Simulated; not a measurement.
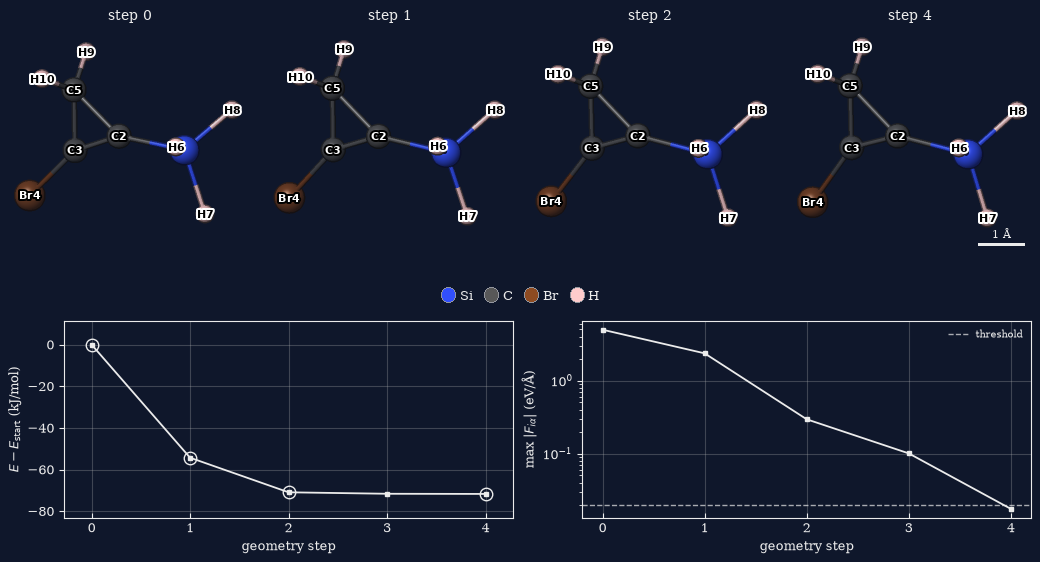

Frames of a relaxation of C3H5BrSi, marked on the history of the run. A ball-and-stick model, seen at a tilt.

The run was meant to prepare an end point of a later path (hydrogen shift) calculation, from a guessed geometry; whether the relaxed structure still is that end point isn't judged here.

The calculation used an electronic-structure code, RKS LDA/def2-SVP.

The input:
```yaml
crystal:
  periodic: [false, false, false]
  atoms:
    - { symbol: Si, position_ang: [-1.4638, -0.5553, 0.2381] }
    - { symbol: C, position_ang: [0.061, 0.0246, -0.1228] }
    - { symbol: C, position_ang: [0.9724, 0.4019, -0.9337] }
    - { symbol: Br, position_ang: [1.7668, 0.7704, -2.4894] }
    - { symbol: C, position_ang: [1.349, 0.3814, 0.4419] }
    - { symbol: H, position_ang: [-2.238, 0.4708, 1.0885] }
    - { symbol: H, position_ang: [-2.2973, -0.6981, -0.9976] }
    - { symbol: H, position_ang: [-1.4584, -1.7897, 0.9427] }
    - { symbol: H, position_ang: [1.9794, -0.4001, 0.8493] }
    - { symbol: H, position_ang: [1.4121, 1.3429, 0.9858] }
basis:
  gaussian: { orbitals: def2-SVP }
hamiltonian:
  xc: lda
relax:
  f_tol: 0.02
  max_steps: 50
output:
  orbitals: {}
```

Run as
```bash
dft run input.yaml --threads 2 --pin off --max-ram 3072MiB --backend cpu --events-out ev --progress --plain --runs-dir out
```

> What happens along the run?

The atom that moves furthest after the best rigid fit is Br4 (0.16 Å). Largest moves by element: Br 0.16 Å, Si 0.14 Å, H 0.14 Å, C 0.13 Å. Near-neighbour distances that change, for instance: Si1–C2 1.671 → 1.834 Å, C2–C5 1.451 → 1.545 Å, Si1–H8 1.421 → 1.506 Å, C3–Br4 1.785 → 1.828 Å. Bond angles that change, for instance: C2–C3–Br4 158.7° → 147.8°, Br4–C3–C5 136.5° → 144.9°, H6–Si1–H7 103.8° → 109.7°. After 4 geometry steps the energy has fallen by 71.7 kJ/mol. The largest force component goes from 5 to 0.017 eV/Å. The run took 5.6 s on 2 threads of Intel(R) Xeon(R) 6975P-C (Granite Rapids), on a shared host, peak memory 0.17 GiB. From step 0 to 1: Si1 moves most (0.08 Å), energy −54.3 kJ/mol. From step 1 to 2: Br4 moves most (0.09 Å), energy −16.6 kJ/mol. From step 2 to 4: Br4 moves most (0.04 Å), energy −0.79 kJ/mol.
